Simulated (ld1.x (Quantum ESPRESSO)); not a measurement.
# A TM potential for promethium, from input to tests

Task: generate the file, and judge it by its errors in other configurations, its logarithmic derivatives, its ghosts and its cutoff.

Program: ld1.x (Quantum ESPRESSO) 7.5. Reference atom: PBE, scalar-relativistic, spherical and spin-unpolarised. All values are calculated.

## 1. Starting point

The settings as typed:

* element: promethium (Pm, Z = 61)
* type: norm-conserving Troullier–Martins (Kleinman–Bylander form)
* frozen core: [Xe]
* valence charge: 7
* reference configuration: 4f4 5d1 6s2 6p0
* partial waves: 6s (bound): rc 3.60 bohr; 6p (bound, empty): rc 4.20 bohr; 5d (bound): rc 3.50 bohr; 4f (bound): rc 1.45 bohr
* local potential: all-electron potential smoothed inside 2.05 bohr (lloc = -1)
* core correction: not asked for

An earlier all-electron run gives the scale for the radii.

All-electron outer shells of the reference configuration (PBE, scalar-relativistic, ld1.x):

```
shell  level (eV)  outermost node (bohr)  outermost maximum (bohr)
   5s      -45.21                   0.70                      1.27
   5p      -25.34                   0.75                      1.44
   4f       -7.48                      –                      0.62
   6s       -3.93                   1.70                      3.54
   5d       -2.84                   0.85                      2.04
   6p       -1.34                   2.03                      4.72
```

## 2. Generation

Pm.in reads:

```
 &input
   title='Pm', zed=61., rel=1, dft='PBE', iswitch=3,
   config='[Xe] 4f4 5d1 6s2 6p0',
   nld=4, rlderiv=4.55, eminld=-3.0, emaxld=5.0, deld=0.02
 /
 &inputp
   pseudotype=2, tm=.true., lloc=-1, rcloc=2.05,
   nlcc=.false.,
   file_pseudopw='Pm.UPF', file_wfcaegen='ae.wfc', file_wfcncgen='nc.wfc', file_beta='beta', file_chi='chi'
 /
4
6S  1  0   2.00   0.00  3.60  3.60  0.0
6P  2  1   0.00   0.00  4.20  4.20  0.0
5D  3  2   1.00   0.00  3.50  3.50  0.0
4F  4  3   4.00   0.00  1.45  1.45  0.0
 &test
   configts(1)='4f4 5d1 6s2 6p0'
 /
```

On the command line:

```console
$ ld1.x < Pm.in > Pm.out
```

Output in Pm.out (without the banner and most projector matrices):

```text
     Program LD1 v.7.5
     --------------------------- All-electron run ----------------------------

     Pm
     scalar relativistic calculation

     atomic number is 61.00
     dft =PBE   lsd =0 sic =0 latt =0  beta=0.20 tr2=1.0E-14
     Exchange-correlation= PBE
                           (   1   4   3   4   0   0   0)
     mesh =1259 r(mesh) = 100.89962 a.u. xmin = -7.00 dx = 0.01250
     1 Ry =  13.60569312 eV, c = 137.03599908

     n l     nl                  e(Ry)          e(Ha)          e(eV)
     1 0     1S 1( 2.00)     -3309.6858     -1654.8429    -45030.5689
     2 0     2S 1( 2.00)      -538.5223      -269.2612     -7326.9696
     2 1     2P 1( 6.00)      -480.9335      -240.4668     -6543.4337
     3 0     3S 1( 2.00)      -117.8768       -58.9384     -1603.7952
     3 1     3P 1( 6.00)       -99.7975       -49.8988     -1357.8145
     4 0     4S 1( 2.00)       -23.8430       -11.9215      -324.4004
     4 1     4P 1( 6.00)       -17.8998        -8.9499      -243.5397
     3 2     3D 1(10.00)       -75.0258       -37.5129     -1020.7784
     5 0     5S 1( 2.00)        -3.3230        -1.6615       -45.2122
     5 1     5P 1( 6.00)        -1.8628        -0.9314       -25.3450
     4 2     4D 1(10.00)        -9.5039        -4.7520      -129.3075
     4 3     4F 1( 4.00)        -0.5497        -0.2749        -7.4792
     5 2     5D 1( 1.00)        -0.2085        -0.1042        -2.8366
     6 0     6S 1( 2.00)        -0.2889        -0.1445        -3.9313
     6 1     6P 1( 0.00)        -0.0984        -0.0492        -1.3388

     final scf error:  4.2E-15 reached in  30 iterations

     Etot =  -20040.960291 Ry,  -10020.480145 Ha, -272671.155609 eV

     Ekin =   21377.385604 Ry,   10688.692802 Ha,  290854.148303 eV
     Encl =  -48704.951213 Ry,  -24352.475606 Ha, -662664.619770 eV
     Eh   =    7743.191005 Ry,    3871.595502 Ha,  105351.480604 eV
     Exc  =    -456.585687 Ry,    -228.292844 Ha,   -6212.164745 eV

     normalization and overlap integrals

     s(1S/1S) =  1.000000  <r> =   0.0232  <r2> =    0.0007  r(max) =   0.0148
     s(2S/2S) =  1.000000  <r> =   0.0990  <r2> =    0.0116  r(max) =   0.0843
     s(2P/2P) =  1.000000  <r> =   0.0871  <r2> =    0.0093  r(max) =   0.0673
     s(3S/3S) =  1.000000  <r> =   0.2605  <r2> =    0.0775  r(max) =   0.2379
     s(3P/3P) =  1.000000  <r> =   0.2588  <r2> =    0.0776  r(max) =   0.2350
     s(4S/4S) =  1.000000  <r> =   0.5920  <r2> =    0.3953  r(max) =   0.5497
     s(4P/4P) =  1.000000  <r> =   0.6263  <r2> =    0.4460  r(max) =   0.5779
     s(3D/3D) =  1.000000  <r> =   0.2363  <r2> =    0.0657  r(max) =   0.1924
     s(5S/5S) =  1.000000  <r> =   1.4168  <r2> =    2.2563  r(max) =   1.2701
     s(5P/5P) =  1.000000  <r> =   1.6501  <r2> =    3.0906  r(max) =   1.4393
     s(4D/4D) =  1.000000  <r> =   0.6848  <r2> =    0.5437  r(max) =   0.6000
     s(4F/4F) =  1.000000  <r> =   0.9598  <r2> =    1.2156  r(max) =   0.6229
     s(5D/5D) =  1.000000  <r> =   2.8725  <r2> =   10.1134  r(max) =   2.0424
     s(6S/6S) =  1.000000  <r> =   4.1569  <r2> =   19.6114  r(max) =   3.5400
     s(6P/6P) =  1.000000  <r> =   5.7685  <r2> =   38.3161  r(max) =   4.7191

     ------------------------ End of All-electron run ------------------------

     --------------------- Generating NC pseudopotential ---------------------

      Generating local potential from pseudized AE potential:
      Matching radius rcloc =   2.0500

      Local pseudo, rcloc= 2.042 Estimated cut-off energy=     6.02 Ry

      Wfc   6S  rcut= 3.630  Using Troullier-Martins method

      Wfc   6P  rcut= 4.217  Using Troullier-Martins method

      Wfc   5D  rcut= 3.540  Using Troullier-Martins method

      Wfc   4F  rcut= 1.439  Using Troullier-Martins method

     ------------------- End of pseudopotential generation -------------------

     [... the all-electron block is printed once more ...]


     Computing logarithmic derivative in   4.57403
     Computing logarithmic derivative in   4.57403
     Computing the partial wave expansion
     R is outside the sphere for l=    0 j= 0.00
     R is outside the sphere for l=    1 j= 0.00
     R is outside the sphere for l=    2 j= 0.00
     R is outside the sphere for l=    3 j= 0.00

     ---------------------- Testing the pseudopotential ----------------------

     Pm
     scalar relativistic calculation

     atomic number is 61.00   valence charge is  7.00
     dft =PBE   lsd =0 sic =0 latt =0  beta=0.20 tr2=1.0E-14
     mesh =1259 r(mesh) = 100.89962 xmin = -7.00 dx = 0.01250

     n l     nl             e AE (Ry)        e PS (Ry)    De AE-PS (Ry)
     4 3     4F   1( 4.00)       -0.54971       -0.54971       -0.00000
     3 2     5D   1( 1.00)       -0.20848       -0.20848        0.00000
     1 0     6S   1( 2.00)       -0.28895       -0.28895        0.00000
     2 1     6P   1( 0.00)       -0.09840       -0.09840       -0.00000

     eps = 6.4E-15  iter = 11

     Etot =  -20040.960291 Ry,  -10020.480145 Ha, -272671.155609 eV
     Etotps =   -25.852936 Ry,     -12.926468 Ha,    -351.747107 eV

     Ekin =      97.127041 Ry,      48.563520 Ha,    1321.480709 eV
     Encl =     -79.877045 Ry,     -39.938522 Ha,   -1086.782557 eV
     Ehrt =      24.567769 Ry,      12.283884 Ha,     334.261520 eV
     Ecxc =      -5.951291 Ry,      -2.975645 Ha,     -80.971437 eV
     Epseu=     -61.719409 Ry,     -30.859705 Ha,    -839.735342 eV

     ---------------------- End of pseudopotential test ----------------------
```

Run time: 2.1 s. Hardware: 1 thread of Neoverse-V1, shared host. This counts the later configuration tests of the new file too.

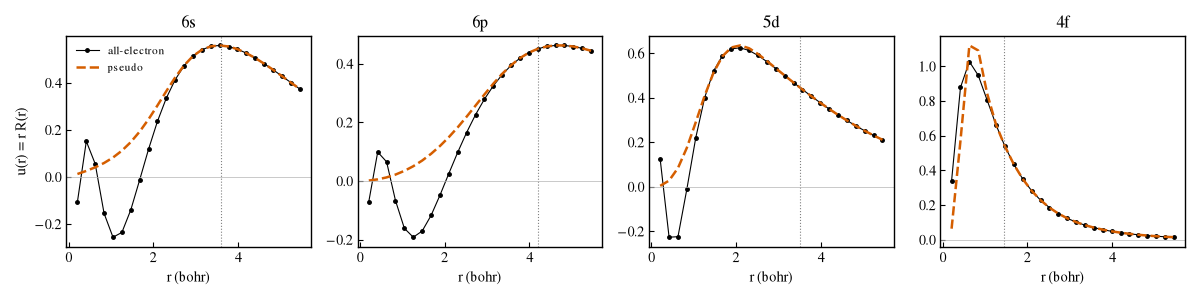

All-electron and pseudo partial waves (6s, 6p, 5d, 4f), with the matching radii dotted. The curves join 26 sampled radii, too few to resolve the innermost nodes.

(Continued in part 2 of 2.)
